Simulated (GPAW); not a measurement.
# A Na chain with an S atom bridging one bond: relaxation, then transmission at several levels

Aim: the conductance of a Na chain with an S atom bridging one bond after relaxation, and whether geometry, basis or functional moves it most.

Main program and level: GPAW 26.7.0; GPAW LCAO, PAW setups; relaxation of the junction within the symmetry of its start, lead ends held, in the first sound run; inputs show where later runs differ.

## 1. The starting structure

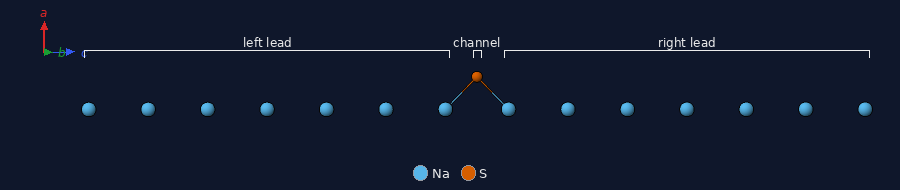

The starting structure, seen from the side, with the c axis across the page (sodium blue, sulfur orange).

The cell holds 15 atoms: 14 Na and 1 S. Its edges and angles: a = 9.000 Å, b = 9.000 Å, c = 46.400 Å, α = 90.0°, β = 90.0°, γ = 90.0°. Regions: left lead, 7 atoms (7 Na); channel, 1 atom (1 S); right lead, 7 atoms (7 Na). Vacuum lies along a and b. The structure is stacked along c, and the current runs across the ab planes.

Coordinates:

```cif
data_structure
_symmetry_space_group_name_H-M 'P 1'
_symmetry_Int_Tables_number 1
_cell_length_a 9.0000
_cell_length_b 9.0000
_cell_length_c 46.4000
_cell_angle_alpha 90.000
_cell_angle_beta 90.000
_cell_angle_gamma 90.000
_cell_volume 3758.40
loop_
_atom_site_label
_atom_site_type_symbol
_atom_site_fract_x
_atom_site_fract_y
_atom_site_fract_z
_atom_site_occupancy
Na1 Na 0.50000 0.50000 0.03556 1
Na2 Na 0.50000 0.50000 0.10668 1
Na3 Na 0.50000 0.50000 0.17780 1
Na4 Na 0.50000 0.50000 0.24892 1
Na5 Na 0.50000 0.50000 0.32004 1
Na6 Na 0.50000 0.50000 0.39116 1
Na7 Na 0.50000 0.50000 0.46228 1
S8 S 0.69861 0.50000 0.50000 1
Na9 Na 0.50000 0.50000 0.53772 1
Na10 Na 0.50000 0.50000 0.60884 1
Na11 Na 0.50000 0.50000 0.67996 1
Na12 Na 0.50000 0.50000 0.75108 1
Na13 Na 0.50000 0.50000 0.82220 1
Na14 Na 0.50000 0.50000 0.89332 1
Na15 Na 0.50000 0.50000 0.96444 1
```

## 2. Relaxation

Transmission follows bond lengths closely, so the atoms between the held lead ends are relaxed first, within whatever symmetry the start has.

Input file run.py:

```python
import json
from ase import Atoms
from ase.constraints import FixAtoms
from ase.optimize import BFGS
from gpaw import GPAW, FermiDirac

device = Atoms(
    ['Na', 'Na', 'Na', 'Na', 'Na', 'Na', 'Na', 'S', 'Na', 'Na', 'Na', 'Na', 'Na', 'Na', 'Na'],
    positions=[
        [4.50000, 4.50000, 1.65000],
        [4.50000, 4.50000, 4.95000],
        [4.50000, 4.50000, 8.25000],
        [4.50000, 4.50000, 11.55000],
        [4.50000, 4.50000, 14.85000],
        [4.50000, 4.50000, 18.15000],
        [4.50000, 4.50000, 21.45000],
        [6.28746, 4.50000, 23.20000],
        [4.50000, 4.50000, 24.95000],
        [4.50000, 4.50000, 28.25000],
        [4.50000, 4.50000, 31.55000],
        [4.50000, 4.50000, 34.85000],
        [4.50000, 4.50000, 38.15000],
        [4.50000, 4.50000, 41.45000],
        [4.50000, 4.50000, 44.75000]],
    cell=[[9.0, 0.0, 0.0], [0.0, 9.0, 0.0], [0.0, 0.0, 46.4]],
    pbc=True)

device.set_constraint(FixAtoms([0, 1, 2, 3, 4, 5, 9, 10, 11, 12, 13, 14]))
device.calc = GPAW(mode='lcao', basis='dzp', xc='PBE', h=0.18,
                   kpts={'size': (1, 1, 2), 'gamma': True},
                   symmetry={'tolerance': 1e-3, 'extra_ids': [1, 1, 1, 1, 1, 1, 0, 0, 0, 1, 1, 1, 1, 1, 1]},
                   occupations=FermiDirac(0.1), maxiter=250,
                   mixer=dict(beta=0.1, nmaxold=8, weight=100.0),
                   convergence=dict(density=0.0001), txt='relax.txt')
path = []
opt = BFGS(device, maxstep=0.15)
opt.attach(lambda: path.append((device.get_potential_energy(), device.positions.tolist(), device.get_forces().tolist())))
relaxed = bool(opt.run(fmax=0.05, steps=50))
json.dump(dict(relaxed=relaxed, path=path, positions=device.positions.tolist(), moments=device.get_magnetic_moments().tolist(),
               forces=device.get_forces(apply_constraint=False).tolist()), open('result.json', 'w'))
```

On the command line:

```bash
> OMP_NUM_THREADS=1 OPENBLAS_NUM_THREADS=1 python run.py
```

What it wrote:

```text
Step          Energy          fmax
BFGS:    0      -14.189728        0.160502
BFGS:    1      -14.190287        0.155577
BFGS:    2      -14.190742        0.265944
BFGS:    3      -14.195437        0.139019
BFGS:    4      -14.196106        0.130048
BFGS:    5      -14.200527        0.034850
```

Run time: 7.6 min. Hardware: 1 thread of Arm Neoverse V2, shared host; peak memory 2.2 GiB.

Step by step:

```
step  energy less that of the first step (eV)  largest force (eV/Å)
   1                                   0.0000                0.1605
   2                                  -0.0006                0.1556
   3                                  -0.0026                0.2659
   4                                  -0.0065                0.1390
   5                                  -0.0071                0.1300
   6                                  -0.0099                0.0348
```

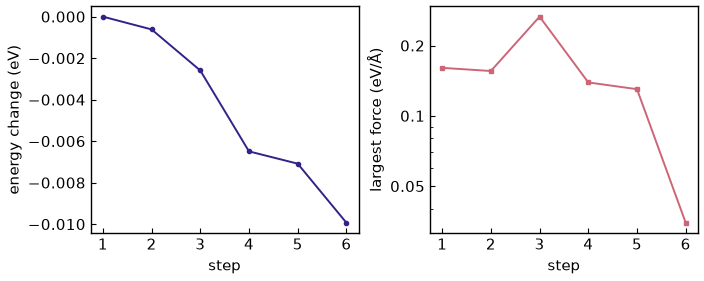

Energy and largest force along the relaxation.

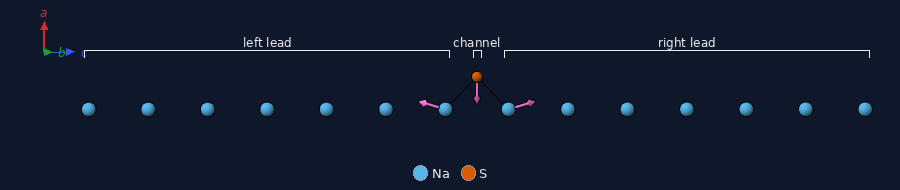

Displacements in the relaxation, exaggerated; the longest in the cell stands for 0.06 Å.

The atoms that moved most (Å):

```
atom      dx     dy      dz  length
  S8  -0.059  0.000   0.000   0.059
 Na9   0.017  0.000   0.056   0.059
 Na7   0.017  0.000  -0.056   0.059
```

Final coordinates:

```cif
data_structure
_symmetry_space_group_name_H-M 'P 1'
_symmetry_Int_Tables_number 1
_cell_length_a 9.0000
_cell_length_b 9.0000
_cell_length_c 46.4000
_cell_angle_alpha 90.000
_cell_angle_beta 90.000
_cell_angle_gamma 90.000
_cell_volume 3758.40
loop_
_atom_site_label
_atom_site_type_symbol
_atom_site_fract_x
_atom_site_fract_y
_atom_site_fract_z
_atom_site_occupancy
Na1 Na 0.50000 0.50000 0.03556 1
Na2 Na 0.50000 0.50000 0.10668 1
Na3 Na 0.50000 0.50000 0.17780 1
Na4 Na 0.50000 0.50000 0.24892 1
Na5 Na 0.50000 0.50000 0.32004 1
Na6 Na 0.50000 0.50000 0.39116 1
Na7 Na 0.50185 0.50000 0.46107 1
S8 S 0.69208 0.50000 0.50000 1
Na9 Na 0.50185 0.50000 0.53893 1
Na10 Na 0.50000 0.50000 0.60884 1
Na11 Na 0.50000 0.50000 0.67996 1
Na12 Na 0.50000 0.50000 0.75108 1
Na13 Na 0.50000 0.50000 0.82220 1
Na14 Na 0.50000 0.50000 0.89332 1
Na15 Na 0.50000 0.50000 0.96444 1
```

The relaxation lowered the energy of the cell by 0.00993 eV (energies extrapolated to zero smearing; the optimiser's log prints free energies). The largest force left on a free atom is 0.035 eV/Å.

## 3. GPAW, dzp

Localised orbitals split the wire into layers that couple to their neighbours alone, which is what the Green's function method needs; double zeta with polarisation is the usual level for numbers.

This step: GPAW LCAO, PAW setups; Landauer transmission from Green's functions with principal layers (ASE), zero bias (GPAW 26.7.0).

Input file run.py:

```python
import json
import numpy as np
from ase import Atoms
from ase.transport.calculators import TransportCalculator
from gpaw import GPAW, FermiDirac
from gpaw.lcao.tools import get_lcao_hamiltonian
from scipy.linalg import eigh

# The junction with lead layers at both ends, along the third cell vector
device = Atoms(
    ['Na', 'Na', 'Na', 'Na', 'Na', 'Na', 'Na', 'S', 'Na', 'Na', 'Na', 'Na', 'Na', 'Na', 'Na'],
    positions=[
        [4.50000, 4.50000, 1.65000],
        [4.50000, 4.50000, 4.95000],
        [4.50000, 4.50000, 8.25000],
        [4.50000, 4.50000, 11.55000],
        [4.50000, 4.50000, 14.85000],
        [4.50000, 4.50000, 18.15000],
        [4.51662, 4.50000, 21.39381],
        [6.22873, 4.50000, 23.20000],
        [4.51662, 4.50000, 25.00619],
        [4.50000, 4.50000, 28.25000],
        [4.50000, 4.50000, 31.55000],
        [4.50000, 4.50000, 34.85000],
        [4.50000, 4.50000, 38.15000],
        [4.50000, 4.50000, 41.45000],
        [4.50000, 4.50000, 44.75000]],
    cell=[[9.0, 0.0, 0.0], [0.0, 9.0, 0.0], [0.0, 0.0, 46.4]],
    pbc=True)

# One principal layer of the lead: the first 4 atoms of the device
lead = Atoms(
    ['Na', 'Na', 'Na', 'Na'],
    positions=[
        [4.50000, 4.50000, 1.65000],
        [4.50000, 4.50000, 4.95000],
        [4.50000, 4.50000, 8.25000],
        [4.50000, 4.50000, 11.55000]],
    cell=[[9.0, 0.0, 0.0], [0.0, 9.0, 0.0], [0.0, 0.0, 13.2]],
    pbc=True)

settings = dict(mode='lcao', basis='dzp', xc='PBE', h=0.2,
                occupations=FermiDirac(0.1), maxiter=250,
                mixer=dict(beta=0.1, nmaxold=8, weight=100.0),
                convergence=dict(density=0.0001))
energies = np.arange(-2, 2 + 1e-9, 0.025)
eta = 0.0001
n1, n2 = 1, 1
# k and -k transmit alike, so half of the mesh across the current serves
mesh = [(i, j) for i in range(n1) for j in range(n2) if (i, j) <= (-i % n1, -j % n2)]
weights = np.array([1 if (i, j) == (-i % n1, -j % n2) else 2 for i, j in mesh]) / (n1 * n2)


def ground_state(atoms, size, txt):
    atoms.calc = GPAW(kpts={'size': size, 'gamma': True}, symmetry={'tolerance': 1e-3}, txt=txt, **settings)
    atoms.get_potential_energy()
    return atoms.calc.get_fermi_level()


def blocks(atoms, fermi, points, nz, cells):
    """H - E_F S and S between cell 0 and the cells above it, at each point across the current."""
    kz = np.arange(nz) / nz
    calc = atoms.calc.fixed_density(kpts=[(*k, z) for k in points for z in kz], symmetry='off', txt=None)
    H, S = get_lcao_hamiltonian(calc)
    H = (H - fermi * S).reshape(len(H), len(points), nz, *S.shape[1:])
    S = S.reshape(H.shape[1:])
    phases = [np.exp(-2j * np.pi * kz * R) / nz for R in cells]
    return [(np.einsum('skzij,z->ksij', H, p), np.einsum('kzij,z->kij', S, p)) for p in phases]


def pair(a, b):
    return np.block([[a, b], [b.T.conj(), a]])


def count_channels(h, s, cells, nk=240):
    """Half the number of times that the lead's bands cross each energy, unfolded to its shortest repeat."""
    b = len(h) // cells
    bands = []
    for k in (np.arange(nk + 1) + 0.5) / nk:
        hk, sk = h[:b, :b].copy(), s[:b, :b].copy()
        for R in range(1, cells):
            phase, block = np.exp(2j * np.pi * k * R), slice(R * b, (R + 1) * b)
            hk += h[:b, block] * phase + (h[:b, block] * phase).T.conj()
            sk += s[:b, block] * phase + (s[:b, block] * phase).T.conj()
        w, u = eigh(sk)
        x = u[:, w > 1e-5] / w[w > 1e-5]**0.5  # drop near-dependent combinations
        bands.append(np.r_[eigh(x.T.conj() @ hk @ x, eigvals_only=True), [1e9] * (w <= 1e-5).sum()])
    below = np.array(bands)[:, :, None] < energies
    return (below[1:] != below[:-1]).sum((0, 1)) / 2


fermi_lead = ground_state(lead, (1, 1, 9), 'lead.txt')
fermi_device = ground_state(device, (1, 1, 2), 'device.txt')
T, channels, eigen, tail, misfit, shifts = [], [], [], 0.0, 0.0, []
for first in range(0, len(mesh), 493):
    points = [(i / n1, j / n2) for i, j in mesh[first:first + 493]]
    (H0k, S0k), (H1k, S1k), (H2k, _) = blocks(lead, fermi_lead, points, 5, range(3))
    [(Hk, Sk)] = blocks(device, fermi_device, points, 2, [0])
    tail = max(tail, abs(H2k).max())
    for H0, S0, H1, S1, H, S in zip(H0k, S0k, H1k, S1k, Hk, Sk):
        n = len(S0)
        # Shift the lead onto the potential of the device's first layer
        shift = ((H[:, 0, 0] - H0[:, 0, 0]) / S0[0, 0]).real.mean()
        shifts.append(shift)
        misfit = max(misfit, abs(H[:, :n, :n] - H0 - shift * S0).max())
        Tk, Ck, Ek = [], [], []
        for s in range(len(H)):
            t = s % len(H0)  # a lead without moments serves both spins
            h1, s1 = pair(H0[t] + shift * S0, H1[t] + shift * S1), pair(S0, S1)
            leads = dict(h1=h1, s1=s1, energies=energies, eta=eta, eta1=eta, eta2=eta)
            calc = TransportCalculator(h=H[s], s=S, eigenchannels=3, **leads)
            Tk.append(calc.get_transmission())
            Ek.append(np.sort(calc.eigenchannels_ne, axis=0)[::-1])
            Ck.append(count_channels(h1, s1, 8))
        T.append(Tk)
        channels.append(Ck)
        eigen.append(Ek)
T, channels = np.array(T), np.array(channels)
mean, open_channels = np.einsum('kse,k->se', T, weights), np.einsum('kse,k->se', channels, weights)

print(f'basis functions: device {len(S)}, principal layer {n}')
print(f'Fermi level: lead {fermi_lead:.4f} eV, device {fermi_device:.4f} eV; lead shifted by {np.mean(shifts):.4f} eV')
print(f'largest coupling past the next layer {tail:.2e} eV, largest misfit of the first layer {misfit:.3f} eV')
print('  E-E_F (eV)   ' + 'T (one spin)  channels')
for e, t, c in zip(energies, mean.T, open_channels.T):
    print(f'{e:10.3f}  ', *[f'{x:11.4e}' for x in t], *[f'{x:9.4f}' for x in c])

kT = 8.617333e-5 * 300
fine = np.linspace(energies[0], energies[-1], 4001)
both = np.exp(np.interp(fine, energies, np.log(np.maximum(mean.sum(0) * 2 / len(mean), 1e-30))))
fermi = lambda mu: 1 / (1 + np.exp(np.clip((fine - mu) / kT, -200, 200)))
slope = fermi(0) * (1 - fermi(0)) / kT
G = np.trapezoid(both * slope, fine) / 2
seebeck = -np.trapezoid(both * slope * fine, fine) / (2 * G * 300) * 1e6
print(f'conductance at 300 K: {G:.5g} G0 a cell; thermopower {seebeck:.4g} uV/K')
bias = [0.1, 0.2, 0.5, 1.0, 1.5, 2.0]
current = [38.74 * np.trapezoid(both * (fermi(V / 2) - fermi(-V / 2)), fine) for V in bias]
for V, I in zip(bias, current):
    print(f'current from the zero-bias T(E) at {V} V: {I:.5g} uA')
zero = abs(energies).argmin()
json.dump(dict(energies=energies.tolist(), T=mean.tolist(), channels=open_channels.tolist(), G=G, seebeck=seebeck,
               bias=bias, current=current, tail=tail, misfit=misfit, shift=np.mean(shifts), n_device=len(S), n_lead=n,
               fermi=[fermi_lead, fermi_device], energy=device.get_potential_energy(),
               moments=device.get_magnetic_moments().tolist(), mesh=mesh, weights=weights.tolist(),
               T_k=T[:, :, zero].tolist(), eigen=np.array(eigen[0]).tolist()), open('result.json', 'w'))
```

What it wrote:

```text
basis functions: device 251, principal layer 68
Fermi level: lead -2.4844 eV, device -2.5802 eV; lead shifted by 0.0006 eV
largest coupling past the next layer 4.16e-12 eV, largest misfit of the first layer 0.021 eV
  E-E_F (eV)   T (one spin)  channels
    -2.000    4.7209e-10    0.0000
    -1.975    4.7113e-10    0.0000
    -1.950    4.7015e-10    0.0000
    -1.925    4.6914e-10    0.0000
    -1.900    4.6811e-10    0.0000
    -1.875    4.6704e-10    0.0000
    -1.850    4.6594e-10    0.0000
    -1.825    4.6481e-10    0.0000
    -1.800    4.6364e-10    0.0000
    -1.775    4.6243e-10    0.0000
    -1.750    4.6117e-10    0.0000
    -1.725    4.5987e-10    0.0000
    -1.700    4.5851e-10    0.0000
    -1.675    4.5710e-10    0.0000
    -1.650    4.5563e-10    0.0000
    -1.625    4.5409e-10    0.0000
[...]
1.825    3.0121e-01    3.0000
     1.850    2.9741e-01    3.0000
     1.875    2.9233e-01    3.0000
     1.900    2.8578e-01    3.0000
     1.925    2.7758e-01    3.0000
     1.950    2.6749e-01    3.0000
     1.975    2.5520e-01    3.0000
     2.000    2.4034e-01    3.0000
conductance at 300 K: 0.089118 G0 a cell; thermopower -0.9538 uV/K
current from the zero-bias T(E) at 0.1 V: 0.68819 uA
current from the zero-bias T(E) at 0.2 V: 1.363 uA
current from the zero-bias T(E) at 0.5 V: 3.2082 uA
current from the zero-bias T(E) at 1.0 V: 5.5956 uA
current from the zero-bias T(E) at 1.5 V: 8.0696 uA
current from the zero-bias T(E) at 2.0 V: 12.157 uA
```

It took 92 s on 1 thread; peak memory 1.6 GiB.

This step gave:

- conductance: 0.08912 G₀
- largest coupling past the next principal layer: 4.16e-12 eV
- largest misfit of the first principal layer: 0.02081 eV
- shift that aligns the lead: 6.04e-4 eV
- basis functions of the junction: 251
- basis functions of a principal layer: 68
- transmission at the Fermi level (one spin): 0.08996
- open channels of the lead at the Fermi level (one spin): 1

One spin. Table of transmission, zone mean by energy, zero at the Fermi level:

```
energy (eV)  transmission, zone mean
    -2.0000                  4.7e-10
    -1.7500                  4.6e-10
    -1.5000                  4.5e-10
    -1.2500                  4.1e-10
    -1.0000                  2.5e-10
    -0.8000                    0.697
    -0.7500                   0.0902
    -0.5000                   0.0167
    -0.2500                   0.0621
     0.0000                   0.0900
     0.2500                   0.0822
     0.5000                   0.0890
     0.7500                    0.114
     1.0000                    0.152
     1.2500                    0.207
     1.5000                    0.272
     1.7500                    0.309
     2.0000                    0.240
```

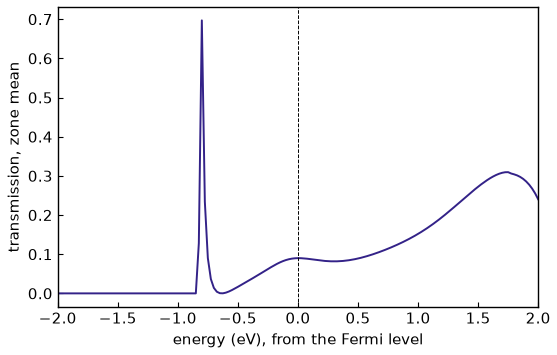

Transmission, zone mean against energy.

Crossings of the lead's bands, unfolded to its shortest repeat. Table of open channels, zone mean by energy, zero at the Fermi level:

```
energy (eV)  open channels, zone mean
     -1.000                         0
     -0.800                         1
     -0.600                         1
     -0.400                         1
     -0.200                         1
      0.000                         1
      0.200                         1
      0.400                         1
      0.600                         1
      0.800                         1
      1.000                         1
      1.200                         1
      1.400                         1
      1.600                         1
      1.800                         3
      2.000                         3
```

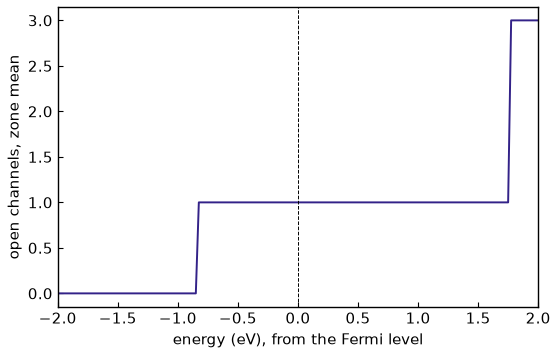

Open channels, zone mean against energy.

Not self-consistent under bias; the bias window is split evenly. Current through one cell, from the zero-bias transmission against bias:

```
bias (V)  current through one cell, from the zero-bias transmission (μA)
   0.100                                                           0.688
   0.200                                                            1.36
   0.500                                                            3.21
   1.000                                                            5.60
   1.500                                                            8.07
   2.000                                                            12.2
```

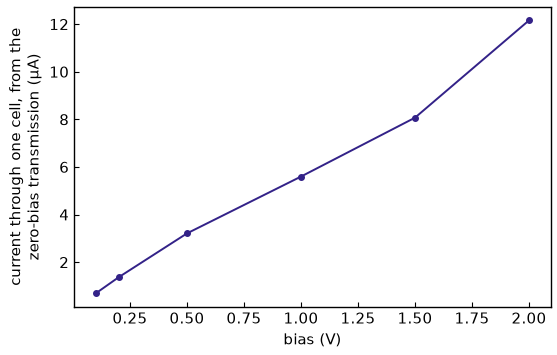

Current through one cell, from the zero-bias transmission, plotted against bias.

Table of transmission of the three most open eigenchannels by energy, zero at the Fermi level:

```
energy (eV)  channel 1  channel 2  channel 3
    -1.0000    1.8e-10    7.1e-11          0
    -0.7500     0.0902    2.4e-10    6.2e-11
    -0.5000     0.0167    3.7e-10    1.5e-10
    -0.2500     0.0621    3.1e-10    1.3e-10
     0.0000     0.0900    3.0e-10    1.1e-10
     0.2500     0.0822    2.9e-10    1.0e-10
     0.5000     0.0890    2.8e-10    9.1e-11
     0.7500      0.114    2.7e-10    7.8e-11
     1.0000      0.152    2.7e-10    6.5e-11
     1.2500      0.207    2.6e-10    5.1e-11
     1.5000      0.272    2.5e-10    3.7e-11
     1.7500      0.309    2.4e-10    2.3e-11
     2.0000      0.235    0.00468     2.3e-4
```

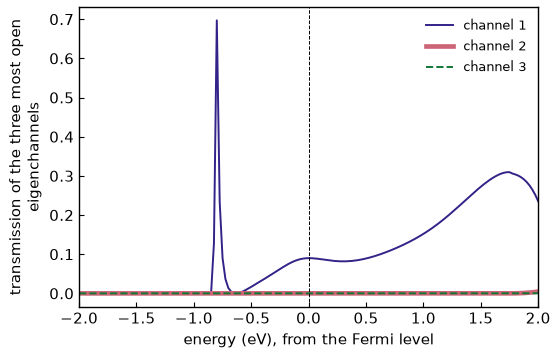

Transmission of the three most open eigenchannels against energy.

Couplings past the next layer reach 4.2e-12 eV, small enough to drop; the matrix elements of the cell's first layer differ from the bulk lead's by up to 0.021 eV. That layer keeps its own values in the calculation, and only beyond it is the lead taken as perfect. The Fermi levels of lead and junction count from different zeros of potential, one for each periodic cell; with both set to zero, the small remaining shift is what aligns them. By hand: G = 0.08912 × 77.48 μS = 6.90 μS, a resistance of 145 kΩ; at 0.1 V a linear junction would pass 0.690 μA, and the integral over the bias window gives 0.688 μA.

(Part 1 of 3 ends here.)

[Logs are printed without paths, hosts, clocks, repeated set-up lines and the standing remarks that a program may print on its own settings, such as how far it seeks lower states.]

[Hosts, paths, dates, database ids (printed as entryN), source tags and the programs' standing remarks are cut or masked in the printed files.]
